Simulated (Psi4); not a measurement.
**BCl2O: single-point calculation (part 1 of 2)**

System: BCl2O, multiplicity 2.
Method: SCS-MP2/2ZaPa-NR, UHF, sfX2C (Psi4 1.11).

The geometry comes from this level: PBE0-D4/def2-TZVP (4 decimals).

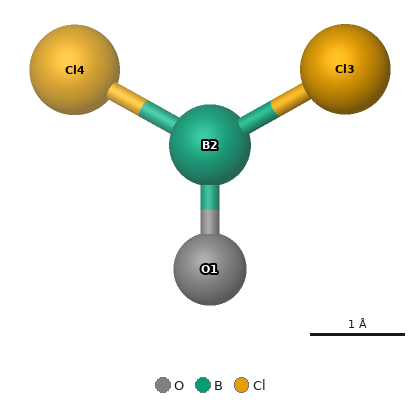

Figure 1. The input geometry (ball-and-stick view, seen at a tilt; atoms are numbered from 1 in the order of the input). Bond lengths as drawn: B–Cl 1.74 Å and B–O 1.33 Å.

### The input (run.py)
```python
import psi4
from rdkit import Chem

psi4.set_memory('1600 MB')
psi4.set_num_threads(1)
psi4.set_output_file('output.dat', False)

rd = Chem.SDMolSupplier('bcl2o.sdf', removeHs=False, sanitize=False)[0]
xyz = rd.GetConformer().GetPositions()
atoms = '\n'.join(f'{a.GetSymbol()} {x:.4f} {y:.4f} {z:.4f}' for a, (x, y, z) in zip(rd.GetAtoms(), xyz))
mol = psi4.geometry('0 2\n' + atoms + '\nsymmetry c1')

psi4.set_options({
    'basis': '2ZaPa-NR',
    'reference': 'uhf',
    'scf_type': 'direct',
    'freeze_core': True,
    'mp2_type': 'df',
    'relativistic': 'x2c',
})

result = psi4.energy('scs-mp2', molecule=mol)
print(f'scs-mp2 energy: {result:.10f} Eh')
```

### File bcl2o.sdf
```

     RDKit          3D

  4  3  0  0  0  0  0  0  0  0999 V2000
    0.1593   -1.1731   -0.7801 O   0  0  0  0  0  1  0  0  0  0  0  0
    0.0215   -0.0757   -0.0457 B   0  0  0  0  0  0  0  0  0  0  0  0
   -1.5142    0.1878    0.7378 Cl  0  0  0  0  0  0  0  0  0  0  0  0
    1.3889    1.0009    0.0677 Cl  0  0  0  0  0  0  0  0  0  0  0  0
  2  1  1  0
  3  2  1  0
  4  2  1  0
M  RAD  1   1   2
M  END
$$$$
```

Hardware: 1 thread of Intel Xeon (Granite Rapids), 128 GiB of memory available, shared host.

Run as:
```bash
python run.py
```

### Output
```
Psi4 1.11 release

Relativistic analytic gradients are not implemented yet, re-routing to finite differences.

   => Loading Basis Set <=

    Name: 2ZAPA-NR
    Role: ORBITAL
    Keyword: BASIS

         ---------------------------------------------------------
                                   SCF
                              UHF Reference
                        1 Threads,   1525 MiB Core
         ---------------------------------------------------------

  ==> Geometry <==

    Molecular point group: c1
    Full point group: C1

    Geometry (in Angstrom), charge = 0, multiplicity = 2:

       Center              X                  Y                   Z               Mass
    ------------   -----------------  -----------------  -----------------  -----------------
         O            0.175772824026    -1.399735032771    -0.936757221649    15.994914619570
         B            0.037972824026    -0.302335032771    -0.202357221649    11.009305360000
         CL          -1.497727175974    -0.038835032771     0.581142778351    34.968852682000
         CL           1.405372824026     0.774264967229    -0.088957221649    34.968852682000

  Running in c1 symmetry.

  Rotational constants: A =      0.27553  B =      0.10108  C =      0.07395 [cm^-1]
  Rotational constants: A =   8260.20622  B =   3030.41024  C =   2217.04578 [MHz]
  Nuclear repulsion =  171.614520346409535

  Charge       = 0
  Multiplicity = 2
  Electrons    = 47
  Nalpha       = 24
  Nbeta        = 23

  ==> Algorithm <==

  SCF Algorithm Type is DIRECT.
  DIIS enabled.
  MOM disabled.
  Fractional occupation disabled.
  Guess Type is SAD.
  Energy threshold   = 1.00e-08
  Density threshold  = 1.00e-08
  Integral threshold = 1.00e-12

  ==> Primary Basis <==

  Basis Set: 2ZAPA-NR
    Blend: 2ZAPA-NR
    Number of shells: 38
    Number of basis functions: 90
    Number of Cartesian functions: 96
    Spherical Harmonics?: true
    Max angular momentum: 2

   => Loading Basis Set <=

    Name: (2ZAPA-NR AUX)
    Role: JKFIT
    Keyword: DF_BASIS_SCF

   => Loading Basis Set <=

    Name: (2ZAPA-NR AUX)
    Role: DECON
    Keyword: BASIS_RELATIVISTIC

  Starting with a DF guess...

  ==> Integral Setup <==

  DFHelper Memory: AOs need 0.033 GiB; user supplied 1.118 GiB.
  SCF_SUBTYPE=INCORE selected. In-core MEM_DF algorithm will be used.
  Using in-core AOs.

  ==> MemDFJK: Density-Fitted J/K Matrices <==

    J tasked:                   Yes
    K tasked:                   Yes
    wK tasked:                   No
    Memory [MiB]:              1144
    Algorithm:                 Core
    Schwarz Cutoff:           1E-12
    Mask sparsity (%):       2.6420
    Fitting Condition:        1E-10

   => Auxiliary Basis Set <=

  Basis Set: (2ZAPA-NR AUX)
    Blend: AUG-CC-PVTZ-JKFIT
    Number of shells: 144
    Number of basis functions: 500
    Number of Cartesian functions: 622
    Spherical Harmonics?: true
    Max angular momentum: 4

 OEINTS: Using relativistic (X2C) overlap, kinetic, and potential integrals.
         ------------------------------------------------------------
         Spin-Free X2C Integrals at the One-Electron Level (SFX2C-1e)
         ------------------------------------------------------------

  ==> X2C Options <==

    Computational Basis: 2ZAPA-NR
    X2C Basis: (2ZAPA-NR AUX)
    The X2C Hamiltonian will be computed in the X2C Basis

    Comparing only 90 out of 178 elements of H_Dirac

    The 1-norm of |H_X2C - H_Dirac| is: 155.232064215150

    WARNING: The X2C and Dirac Hamiltonians have substatially different eigenvalues!
             This is probably caused by the recontraction of the basis set.

  Minimum eigenvalue in the overlap matrix is 1.8238721014E-03.
  Reciprocal condition number of the overlap matrix is 2.5284633205E-04.
    Using symmetric orthogonalization.

  ==> Pre-Iterations <==

  SCF Guess: Superposition of Atomic Densities via on-the-fly atomic UHF (no occupation information).

   -------------------------
    Irrep   Nso     Nmo
   -------------------------
     A         90      90
   -------------------------
    Total      90      90
   -------------------------

  ==> Iterations <==

                           Total Energy        Delta E     RMS |[F,P]|

   @DF-UHF iter SAD: -1020.45333761756751   -1.02045e+03   0.00000e+00
   @DF-UHF iter   1: -1020.89758328848961   -4.44246e-01   6.80585e-03 DIIS/ADIIS
   @DF-UHF iter   2: -1020.87324500650698    2.43383e-02   9.01435e-03 DIIS/ADIIS
   @DF-UHF iter   3: -1021.14141242731148   -2.68167e-01   1.72374e-03 DIIS/ADIIS
   @DF-UHF iter   4: -1021.18220078569993   -4.07884e-02   1.22486e-03 DIIS/ADIIS
   @DF-UHF iter   5: -1021.21052541886593   -2.83246e-02   3.38897e-04 DIIS/ADIIS
   @DF-UHF iter   6: -1021.21086332523021   -3.37906e-04   3.01812e-04 DIIS/ADIIS
   @DF-UHF iter   7: -1021.21167173215827   -8.08407e-04   1.19174e-04 DIIS/ADIIS
   @DF-UHF iter   8: -1021.21178892857824   -1.17196e-04   2.68033e-05 DIIS
   @DF-UHF iter   9: -1021.21179533458758   -6.40601e-06   1.81845e-05 DIIS
   @DF-UHF iter  10: -1021.21179773488097   -2.40029e-06   8.47150e-06 DIIS
   @DF-UHF iter  11: -1021.21179843995446   -7.05073e-07   3.49046e-06 DIIS
   @DF-UHF iter  12: -1021.21179857270556   -1.32751e-07   5.57505e-07 DIIS
   @DF-UHF iter  13: -1021.21179857716288   -4.45732e-09   2.65214e-07 DIIS
   @DF-UHF iter  14: -1021.21179857785989   -6.97014e-10   1.63362e-07 DIIS
   @DF-UHF iter  15: -1021.21179857810819   -2.48292e-10   2.51856e-08 DIIS
   @DF-UHF iter  16: -1021.21179857811808   -9.89075e-12   7.16402e-09 DIIS

  DF guess converged.

  ==> DirectJK: Integral-Direct J/K Matrices <==

    J tasked:                  Yes
    K tasked:                  Yes
    wK tasked:                  No
    Integrals threads:           1
    Screening Type:           CSAM
    Screening Cutoff:        1E-12
    Incremental Fock:           No

   @UHF iter  17: -1021.21188934628913   -1.02121e+03   8.16525e-06 DIIS
   @UHF iter  18: -1021.21188946557481   -1.19286e-07   1.37214e-06 DIIS
   @UHF iter  19: -1021.21188946860877   -3.03396e-09   4.75947e-07 DIIS
   @UHF iter  20: -1021.21188946944176   -8.32983e-10   6.90545e-08 DIIS
   @UHF iter  21: -1021.21188946946484   -2.30784e-11   1.61506e-08 DIIS
   @UHF iter  22: -1021.21188946946802   -3.18323e-12   6.54905e-09 DIIS
  Energy and wave function converged.

  ==> Post-Iterations <==

   @Spin Contamination Metric:   9.228897596E-03
   @S^2 Expected:                7.500000000E-01
   @S^2 Observed:                7.592288976E-01
   @S   Expected:                5.000000000E-01
   @S   Observed:                5.000000000E-01

    Orbital Energies [Eh]
    ---------------------

    Alpha Occupied:

       1A   -105.255918     2A   -105.255916     3A    -20.699594
       4A    -10.660509     5A    -10.660497     6A     -8.073958
       7A     -8.073956     8A     -8.070351     9A     -8.070350
      10A     -8.070271    11A     -8.070270    12A     -7.759884
      13A     -1.464633    14A     -1.165315    15A     -1.136503
      16A     -0.754224    17A     -0.745126    18A     -0.653955
      19A     -0.645152    20A     -0.568667    21A     -0.517133
      22A     -0.512508    23A     -0.491096    24A     -0.479012

    Alpha Virtual:

      25A      0.049679    26A      0.054097    27A      0.056416
      28A      0.058367    29A      0.118832    30A      0.127721
      31A      0.130397    32A      0.159282    33A      0.171249
      34A      0.181783    35A      0.191976    36A      0.236074
      37A      0.237165    38A      0.239159    39A      0.242379
      40A      0.262765    41A      0.289436    42A      0.309509
      43A      0.394574    44A      0.402797    45A      0.503307
      46A      0.548861    47A      0.619278    48A      0.670147
      49A      0.797693    50A      0.804004    51A      0.815548
      52A      0.860145    53A      0.864103    54A      0.869615
      55A      0.888558    56A      0.949676    57A      0.974594
      58A      0.978870    59A      1.008968    60A      1.034733
      61A      1.084600    62A      1.131343    63A      1.199734
      64A      1.219829    65A      1.249247    66A      1.360827
      67A      1.376729    68A      1.400513    69A      1.401313
      70A      1.423860    71A      1.636429    72A      1.687684
      73A      1.702745    74A      1.785971    75A      2.120363
      76A      2.993342    77A      3.019243    78A      3.312270
      79A      3.380773    80A      3.771581    81A      5.004599
      82A      5.010764    83A      5.012897    84A      5.018685
      85A      5.088149    86A      5.111401    87A      5.112086
      88A      5.204515    89A      5.258958    90A      5.304065

    Beta Occupied:

       1A   -105.255248     2A   -105.255246     3A    -20.657902
       4A    -10.659797     5A    -10.659787     6A     -8.071916
       7A     -8.071915     8A     -8.069994     9A     -8.069992
      10A     -8.069201    11A     -8.069199    12A     -7.762657
      13A     -1.317503    14A     -1.154323    15A     -1.129895
      16A     -0.719456    17A     -0.639468    18A     -0.605082
      19A     -0.603024    20A     -0.502940    21A     -0.501495
      22A     -0.490616    23A     -0.480172

    Beta Virtual:
```

Timing: the Psi4 run behind this (4 atoms in its input) took 13 s of wall time on one thread of Intel Xeon 6975P-C (Granite Rapids). The machine was shared, so the time is rough.
